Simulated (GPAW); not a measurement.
# Geometry or basis: what sets the conductance of BN in line between two Rh chains

Aim: the conductance of BN in line between two Rh chains after relaxation, and whether geometry, basis or functional moves it most.

Main program and level: GPAW 26.7.0; GPAW LCAO, PAW setups; relaxation of the junction within the symmetry of its start, lead ends held, in the first sound run; inputs show where later runs differ.

## 1. Starting point

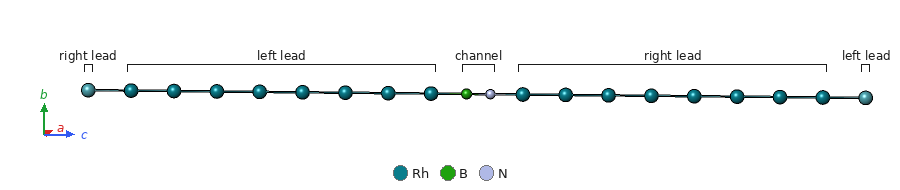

The starting structure, seen from the side, with the c axis across the page (rhodium blue, boron green, nitrogen light blue). Some periodic images of atoms are drawn too.

The cell holds 18 atoms: 16 Rh, 1 B and 1 N. Its edges and angles: a = 9.000 Å, b = 9.000 Å, c = 39.425 Å, α = 90.0°, β = 90.0°, γ = 90.0°. Regions: left lead, 8 atoms (8 Rh); channel, 2 atoms (1 B and 1 N); right lead, 8 atoms (8 Rh). Vacuum lies along a and b. The structure is stacked along c, and the current runs across the ab planes.

## 2. Relaxing the atoms

Transmission follows bond lengths closely, so the atoms between the held lead ends are relaxed first, within whatever symmetry the start has.

Contents of run.py:

```python
import json
from ase import Atoms
from ase.constraints import FixAtoms
from ase.optimize import BFGS
from gpaw import GPAW, FermiDirac

device = Atoms(
    ['Rh', 'Rh', 'Rh', 'Rh', 'Rh', 'Rh', 'Rh', 'Rh', 'B', 'N', 'Rh', 'Rh', 'Rh', 'Rh', 'Rh', 'Rh', 'Rh', 'Rh'],
    positions=[
        [4.50000, 4.50000, 1.15000],
        [4.50000, 4.50000, 3.45000],
        [4.50000, 4.50000, 5.75000],
        [4.50000, 4.50000, 8.05000],
        [4.50000, 4.50000, 10.35000],
        [4.50000, 4.50000, 12.65000],
        [4.50000, 4.50000, 14.95000],
        [4.50000, 4.50000, 17.25000],
        [4.50000, 4.50000, 19.15340],
        [4.50000, 4.50000, 20.43340],
        [4.50000, 4.50000, 22.17500],
        [4.50000, 4.50000, 24.47500],
        [4.50000, 4.50000, 26.77500],
        [4.50000, 4.50000, 29.07500],
        [4.50000, 4.50000, 31.37500],
        [4.50000, 4.50000, 33.67500],
        [4.50000, 4.50000, 35.97500],
        [4.50000, 4.50000, 38.27500]],
    cell=[[9.0, 0.0, 0.0], [0.0, 9.0, 0.0], [0.0, 0.0, 39.425]],
    pbc=True)

device.set_constraint(FixAtoms([0, 1, 2, 3, 4, 5, 6, 11, 12, 13, 14, 15, 16, 17]))
device.calc = GPAW(mode='lcao', basis='dzp', xc='PBE', h=0.18,
                   kpts={'size': (1, 1, 2), 'gamma': True},
                   symmetry={'tolerance': 1e-3, 'extra_ids': [1, 1, 1, 1, 1, 1, 1, 0, 0, 0, 0, 1, 1, 1, 1, 1, 1, 1]},
                   occupations=FermiDirac(0.1), maxiter=250,
                   mixer=dict(beta=0.1, nmaxold=8, weight=100.0),
                   convergence=dict(density=0.0001), txt='relax.txt')
path = []
opt = BFGS(device, maxstep=0.15)
opt.attach(lambda: path.append((device.get_potential_energy(), device.positions.tolist(), device.get_forces().tolist())))
relaxed = bool(opt.run(fmax=0.05, steps=50))
json.dump(dict(relaxed=relaxed, path=path, positions=device.positions.tolist(), moments=device.get_magnetic_moments().tolist(),
               forces=device.get_forces(apply_constraint=False).tolist()), open('result.json', 'w'))
```

Launch:

```sh
$ OMP_NUM_THREADS=1 OPENBLAS_NUM_THREADS=1 python run.py
```

Log:

```text
Step          Energy          fmax
BFGS:    0      -67.160042        3.426756
BFGS:    1      -67.324848        1.712428
BFGS:    2      -67.377987        0.566712
BFGS:    3      -67.386446        0.279243
BFGS:    4      -67.390274        0.114690
BFGS:    5      -67.390578        0.101260
BFGS:    6      -67.387966        0.316977
BFGS:    7      -67.391571        0.042077
```

It took 28 min on 1 thread of Arm Neoverse V1, shared host; peak memory 2.1 GiB.

Relaxation path:

```csv
step,energy less that of the first step (eV),largest force (eV/Å)
1,0.0000,3.4268
2,-0.1703,1.7124
3,-0.2278,0.5667
4,-0.2380,0.2792
5,-0.2437,0.1147
6,-0.2441,0.1013
7,-0.2420,0.3170
8,-0.2452,0.0421
```

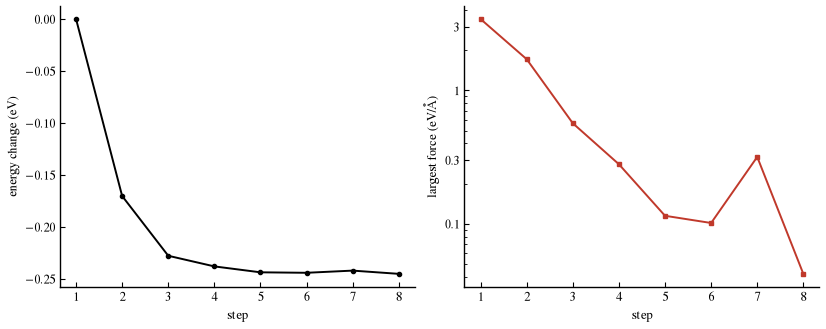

Energy and largest force along the relaxation.

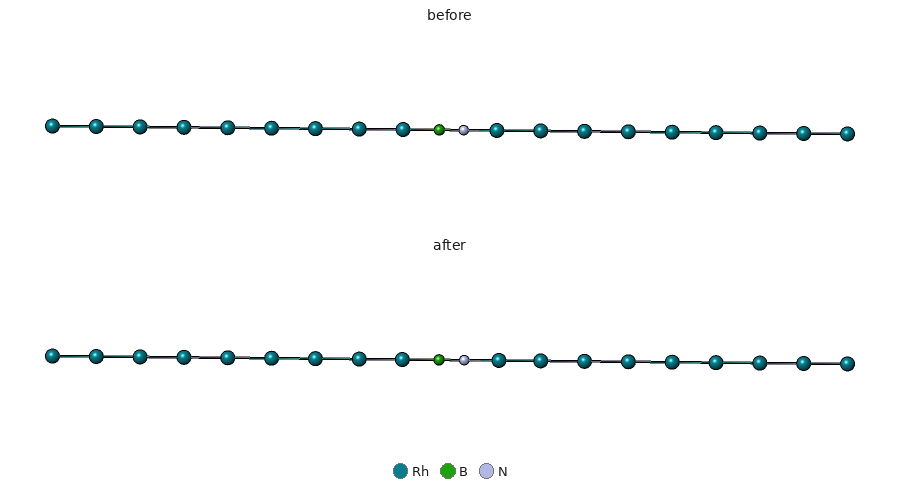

The structure before and after the relaxation, drawn at the same scale.

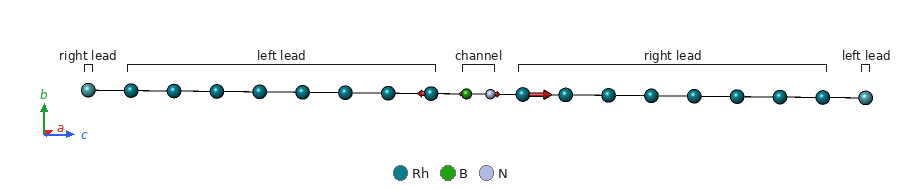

Displacements in the relaxation, exaggerated; the longest in the cell stands for 0.11 Å. Some periodic images of atoms are drawn too.

The atoms that moved most (Å):

```csv
atom,dx,dy,dz,length
Rh11,0.000,0.000,0.108,0.108
Rh8,0.000,0.000,-0.037,0.037
N10,0.000,0.000,0.026,0.026
B9,0.000,0.000,-0.015,0.015
```

The relaxation lowered the energy of the cell by 0.245 eV (energies extrapolated to zero smearing; the optimiser's log prints free energies). The largest force left on a free atom is 0.042 eV/Å.

## 3. Double-zeta polarised basis

The script solves lead and junction separately, takes H and S in the orbital basis, and joins semi-infinite leads through their self-energies; the dzp basis is the working standard.

This step: GPAW LCAO, PAW setups; Landauer transmission from Green's functions with principal layers (ASE), zero bias (GPAW 26.7.0).

Contents of run.py:

```python
import json
import numpy as np
from ase import Atoms
from ase.transport.calculators import TransportCalculator
from gpaw import GPAW, FermiDirac
from gpaw.lcao.tools import get_lcao_hamiltonian
from scipy.linalg import eigh

# The junction with lead layers at both ends, along the third cell vector
device = Atoms(
    ['Rh', 'Rh', 'Rh', 'Rh', 'Rh', 'Rh', 'Rh', 'Rh', 'B', 'N', 'Rh', 'Rh', 'Rh', 'Rh', 'Rh', 'Rh', 'Rh', 'Rh'],
    positions=[
        [4.50000, 4.50000, 1.15000],
        [4.50000, 4.50000, 3.45000],
        [4.50000, 4.50000, 5.75000],
        [4.50000, 4.50000, 8.05000],
        [4.50000, 4.50000, 10.35000],
        [4.50000, 4.50000, 12.65000],
        [4.50000, 4.50000, 14.95000],
        [4.50000, 4.50000, 17.21255],
        [4.50000, 4.50000, 19.13834],
        [4.50000, 4.50000, 20.45956],
        [4.50000, 4.50000, 22.28286],
        [4.50000, 4.50000, 24.47500],
        [4.50000, 4.50000, 26.77500],
        [4.50000, 4.50000, 29.07500],
        [4.50000, 4.50000, 31.37500],
        [4.50000, 4.50000, 33.67500],
        [4.50000, 4.50000, 35.97500],
        [4.50000, 4.50000, 38.27500]],
    cell=[[9.0, 0.0, 0.0], [0.0, 9.0, 0.0], [0.0, 0.0, 39.425]],
    pbc=True)

# One principal layer of the lead: the first 5 atoms of the device
lead = Atoms(
    ['Rh', 'Rh', 'Rh', 'Rh', 'Rh'],
    positions=[
        [4.50000, 4.50000, 1.15000],
        [4.50000, 4.50000, 3.45000],
        [4.50000, 4.50000, 5.75000],
        [4.50000, 4.50000, 8.05000],
        [4.50000, 4.50000, 10.35000]],
    cell=[[9.0, 0.0, 0.0], [0.0, 9.0, 0.0], [0.0, 0.0, 11.5]],
    pbc=True)

settings = dict(mode='lcao', basis='dzp', xc='PBE', h=0.18,
                occupations=FermiDirac(0.1), maxiter=250,
                mixer=dict(beta=0.1, nmaxold=8, weight=100.0),
                convergence=dict(density=0.0001))
energies = np.arange(-2, 2 + 1e-9, 0.025)
eta = 0.0001
n1, n2 = 1, 1
# k and -k transmit alike, so half of the mesh across the current serves
mesh = [(i, j) for i in range(n1) for j in range(n2) if (i, j) <= (-i % n1, -j % n2)]
weights = np.array([1 if (i, j) == (-i % n1, -j % n2) else 2 for i, j in mesh]) / (n1 * n2)

# [... helper functions left out ...]
fermi_lead = ground_state(lead, (1, 1, 10), 'lead.txt')
fermi_device = ground_state(device, (1, 1, 2), 'device.txt')
# [... loop over the mesh left out, but for ...]
        # Shift the lead onto the potential of the device's first layer
        shift = ((H[:, 0, 0] - H0[:, 0, 0]) / S0[0, 0]).real.mean()
# [...]
kT = 8.617333e-5 * 300
bias = [0.1, 0.2, 0.5, 1.0, 1.5, 2.0]
# [... integrals and printing left out ...]
```

Log:

```text
basis functions: device 458, principal layer 135
Fermi level: lead -3.7261 eV, device -3.8014 eV; lead shifted by -0.0026 eV
largest coupling past the next layer 2.07e-04 eV, largest misfit of the first layer 0.123 eV
  E-E_F (eV)   T (one spin)  [channel counts left out]
    -2.000    1.1782e+00
    -1.975    1.1740e+00
    -1.950    1.1711e+00
    -1.925    1.1693e+00
    -1.900    1.1686e+00
    -1.875    1.1688e+00
    -1.850    1.1700e+00
    -1.825    1.1719e+00
    -1.800    1.1745e+00
    -1.775    1.1778e+00
    -1.750    1.1816e+00
    -1.725    1.1858e+00
    -1.700    1.1905e+00
    -1.675    1.1955e+00
    -1.650    1.2008e+00
    -1.625    1.2063e+00
[...]
1.825    5.4317e-02
     1.850    5.3668e-02
     1.875    5.3063e-02
     1.900    5.2498e-02
     1.925    5.1969e-02
     1.950    5.1475e-02
     1.975    5.1012e-02
     2.000    5.0579e-02
conductance at 300 K: 1.7075 G0 a cell; thermopower -0.8794 uV/K
current from the zero-bias T(E) at 0.1 V: 13.222 uA
current from the zero-bias T(E) at 0.2 V: 26.4 uA
current from the zero-bias T(E) at 0.5 V: 65.282 uA
current from the zero-bias T(E) at 1.0 V: 126.71 uA
current from the zero-bias T(E) at 1.5 V: 184.77 uA
current from the zero-bias T(E) at 2.0 V: 240.23 uA
```

Run time: 9.1 min. Hardware: 1 thread; peak memory 2.3 GiB.

This step gave:

* conductance: 1.707 G₀
* largest coupling past the next principal layer: 2.07e-4 eV
* largest misfit of the first principal layer: 0.1226 eV
* shift that aligns the lead: -0.002621 eV
* basis functions of the junction: 458
* basis functions of a principal layer: 135
* transmission at the Fermi level (one spin): 1.710

One spin. The transmission, zone mean by energy, zero at the Fermi level:

```csv
energy (eV),"transmission, zone mean"
-2.0000,1.18
-1.7500,1.18
-1.5000,1.24
-1.2500,1.29
-1.0000,1.35
-0.7500,1.33
-0.5000,1.43
-0.2500,1.59
0.0000,1.71
0.1000,1.72
0.2500,1.70
0.5000,1.63
0.7500,1.62
1.0000,1.30
1.2500,0.0961
1.5000,0.0687
1.7500,0.0566
2.0000,0.0506
```

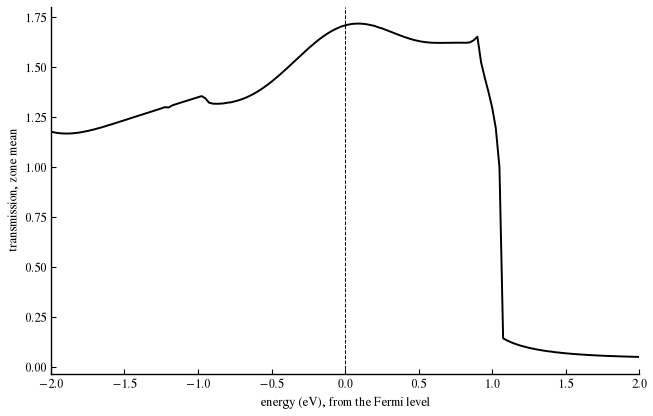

Transmission, zone mean against energy.

Not self-consistent under bias; the bias window is split evenly. The current through one cell, from the zero-bias transmission by bias:

```csv
bias (V),"current through one cell, from the zero-bias transmission (μA)"
0.100,13.2
0.200,26.4
0.500,65.3
1.000,127
1.500,185
2.000,240
```

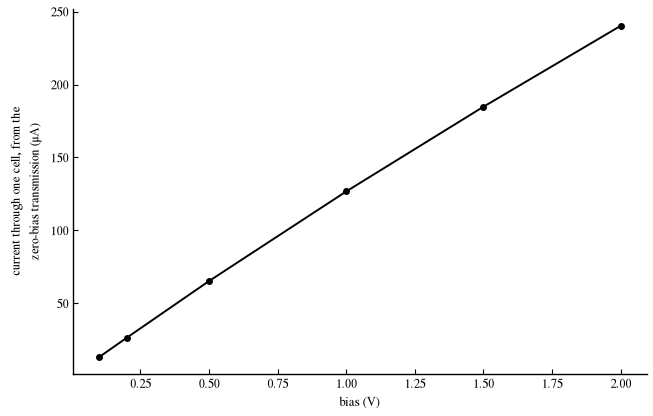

Current through one cell, from the zero-bias transmission, plotted against bias.

Table of transmission of the three most open eigenchannels by energy, zero at the Fermi level:

```csv
energy (eV),channel 1,channel 2,channel 3
-2.000,0.505,0.505,0.168
-1.500,0.535,0.535,0.166
-1.000,0.573,0.573,0.204
-0.500,0.637,0.637,0.155
0.000,0.739,0.739,0.231
0.500,0.682,0.682,0.267
1.000,0.556,0.556,0.188
1.500,0.0687,1.4e-7,0
2.000,0.0506,1.5e-7,0
```

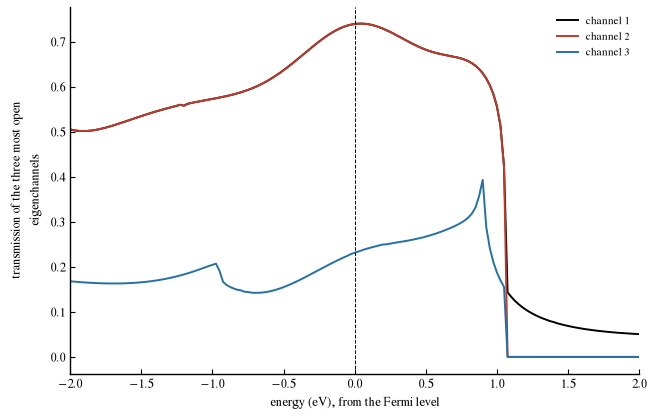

Transmission of the three most open eigenchannels against energy.

Couplings past the next layer reach 2.1e-4 eV, small enough to drop; the matrix elements of the cell's first layer differ from the bulk lead's by up to 0.12 eV. That layer keeps its own values in the calculation, and only beyond it is the lead taken as perfect. The Fermi levels of lead and junction count from different zeros of potential, one for each periodic cell; with both set to zero, the small remaining shift is what aligns them. By hand: G = 1.707 × 77.48 μS = 132 μS, a resistance of 7.56 kΩ; at 0.1 V a linear junction would pass 13.2 μA, and the integral over the bias window gives 13.2 μA.

## 4. GPAW, szp: basis = "szp(dzp)"

One radial function a shell plus polarisation makes the matrices smaller; the question is what that costs.

run.py, as its differences from that of step 3:

```diff
@@ -45,3 +45,3 @@
 
-settings = dict(mode='lcao', basis='dzp', xc='PBE', h=0.18,
+settings = dict(mode='lcao', basis='szp(dzp)', xc='PBE', h=0.18,
                 occupations=FermiDirac(0.1), maxiter=250,
```

Log:

```text
basis functions: device 258, principal layer 75
Fermi level: lead -3.6284 eV, device -3.7584 eV; lead shifted by -0.0028 eV
largest coupling past the next layer 2.08e-04 eV, largest misfit of the first layer 0.121 eV
  E-E_F (eV)   T (one spin)  [channel counts left out]
    -2.000    1.2015e+00
    -1.975    1.1969e+00
    -1.950    1.1934e+00
    -1.925    1.1910e+00
    -1.900    1.1897e+00
    -1.875    1.1893e+00
    -1.850    1.1897e+00
    -1.825    1.1910e+00
    -1.800    1.1929e+00
    -1.775    1.1954e+00
    -1.750    1.1985e+00
    -1.725    1.2020e+00
    -1.700    1.2060e+00
    -1.675    1.2103e+00
    -1.650    1.2149e+00
    -1.625    1.2197e+00
[...]
1.825    4.9471e-02
     1.850    4.8947e-02
     1.875    4.8461e-02
     1.900    4.8008e-02
     1.925    4.7588e-02
     1.950    4.7196e-02
     1.975    4.6832e-02
     2.000    4.6494e-02
conductance at 300 K: 1.711 G0 a cell; thermopower -0.7414 uV/K
current from the zero-bias T(E) at 0.1 V: 13.249 uA
current from the zero-bias T(E) at 0.2 V: 26.453 uA
current from the zero-bias T(E) at 0.5 V: 65.39 uA
current from the zero-bias T(E) at 1.0 V: 126.77 uA
current from the zero-bias T(E) at 1.5 V: 184.44 uA
current from the zero-bias T(E) at 2.0 V: 237.69 uA
```

The job ended after 5.4 min (1 thread; peak memory 2.2 GiB).

Numbers from this step:

- conductance: 1.711 G₀
- largest coupling past the next principal layer: 2.08e-4 eV
- largest misfit of the first principal layer: 0.1214 eV
- shift that aligns the lead: -0.002771 eV
- basis functions of the junction: 258
- basis functions of a principal layer: 75
- transmission at the Fermi level (one spin): 1.714

One spin. Table of transmission, zone mean by energy, zero at the Fermi level:

```csv
energy (eV),"transmission, zone mean"
-2.0000,1.20
-1.7500,1.20
-1.5000,1.25
-1.2500,1.30
-1.0000,1.35
-0.7500,1.34
-0.5000,1.43
-0.2500,1.60
0.0000,1.71
0.0750,1.72
0.2500,1.69
0.5000,1.62
0.7500,1.58
1.0000,1.05
1.2500,0.0844
1.5000,0.0614
1.7500,0.0513
2.0000,0.0465
```

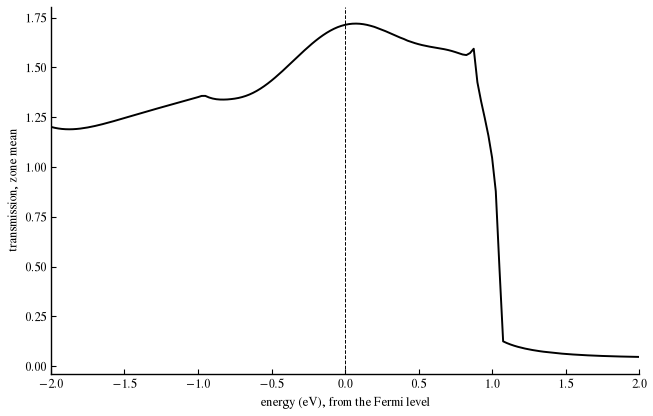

Transmission, zone mean, plotted against energy.

Not self-consistent under bias; the bias window is split evenly. The current through one cell, from the zero-bias transmission by bias:

```csv
bias (V),"current through one cell, from the zero-bias transmission (μA)"
0.100,13.2
0.200,26.5
0.500,65.4
1.000,127
1.500,184
2.000,238
```

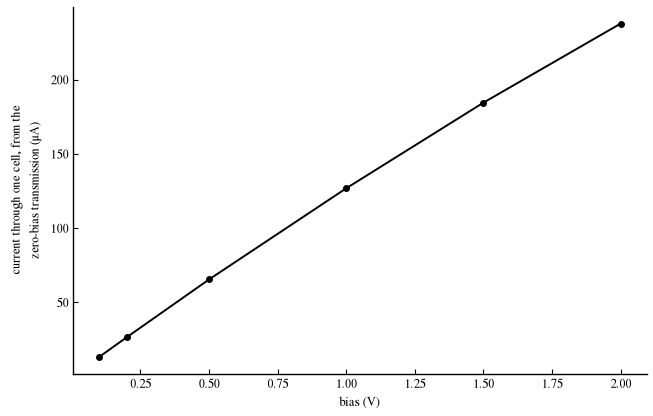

Current through one cell, from the zero-bias transmission, plotted against bias.

Transmission of the three most open eigenchannels against energy, zero at the Fermi level:

```csv
energy (eV),channel 1,channel 2,channel 3
-2.000,0.513,0.513,0.176
-1.500,0.537,0.537,0.171
-1.000,0.573,0.573,0.206
-0.500,0.636,0.636,0.161
0.000,0.736,0.736,0.241
0.500,0.668,0.668,0.281
1.000,0.442,0.442,0.162
1.500,0.0614,5.5e-9,0
2.000,0.0465,5.7e-9,0
```

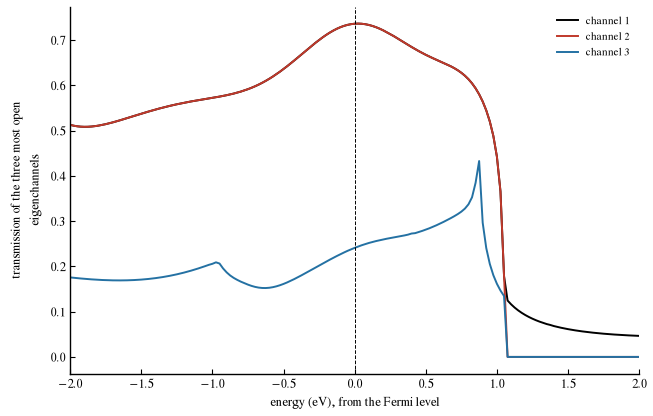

Transmission of the three most open eigenchannels, plotted against energy.

The conductance, 1.71 G₀, lies 0.2 % above that of the dzp run.

## 5. Minimal basis

The minimal basis is the cheapest rung: no second zeta and no polarisation.

run.py, as its differences from that of step 4:

```diff
@@ -45,3 +45,3 @@
 
-settings = dict(mode='lcao', basis='szp(dzp)', xc='PBE', h=0.18,
+settings = dict(mode='lcao', basis='sz(dzp)', xc='PBE', h=0.18,
                 occupations=FermiDirac(0.1), maxiter=250,
```

Log:

```text
basis functions: device 200, principal layer 60
Fermi level: lead -3.6411 eV, device -3.7768 eV; lead shifted by -0.0024 eV
largest coupling past the next layer 2.07e-04 eV, largest misfit of the first layer 0.068 eV
  E-E_F (eV)   T (one spin)  [channel counts left out]
    -2.000    1.1656e+00
    -1.975    1.1618e+00
    -1.950    1.1591e+00
[...]
1.975    5.4321e-02
     2.000    5.4117e-02
conductance at 300 K: 1.7517 G0 a cell; thermopower -0.9111 uV/K
current from the zero-bias T(E) at 0.1 V: 13.565 uA
current from the zero-bias T(E) at 0.2 V: 27.089 uA
current from the zero-bias T(E) at 0.5 V: 67.033 uA
current from the zero-bias T(E) at 1.0 V: 130.3 uA
current from the zero-bias T(E) at 1.5 V: 189.95 uA
current from the zero-bias T(E) at 2.0 V: 244.72 uA
```

It took 4.2 min on 1 thread; peak memory 2.1 GiB.

Numbers from this step:

```
conductance                                    : 1.752 G₀
largest coupling past the next principal layer : 2.07e-4 eV
largest misfit of the first principal layer    : 0.06831 eV
shift that aligns the lead                     : -0.002393 eV
basis functions of the junction                : 200
basis functions of a principal layer           : 60
transmission at the Fermi level (one spin)     : 1.754
```

One spin. Table of transmission, zone mean by energy, zero at the Fermi level:

```csv
energy (eV),"transmission, zone mean"
-2.0000,1.17
-1.7500,1.17
-1.5000,1.23
-1.2500,1.30
-1.0000,1.35
-0.7500,1.35
-0.5000,1.46
-0.2500,1.64
0.0000,1.75
0.2500,1.74
0.5000,1.69
0.7500,1.67
0.8500,1.77
1.0000,1.11
1.2500,0.0830
1.5000,0.0648
1.7500,0.0573
2.0000,0.0541
```

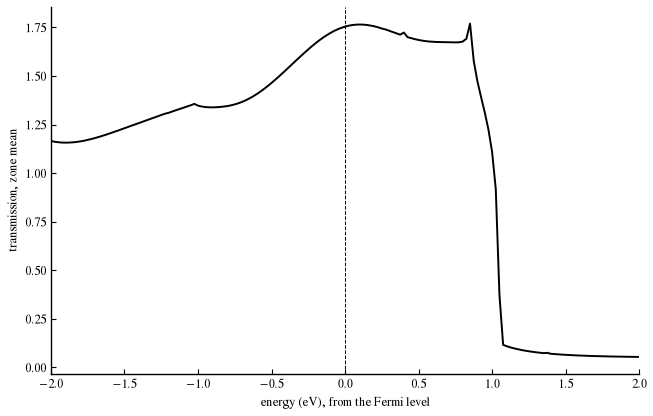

Transmission, zone mean, plotted against energy.

The conductance, 1.75 G₀, lies 2.6 % above that of the dzp run.

[end of part 1 of 2]

[Logs are printed without paths, hosts, clocks, repeated set-up lines and the standing remarks that a program may print on its own settings, such as how far it seeks lower states.]

[Hosts, paths, dates, database ids (printed as entryN), source tags and the programs' standing remarks are cut or masked in the printed files.]
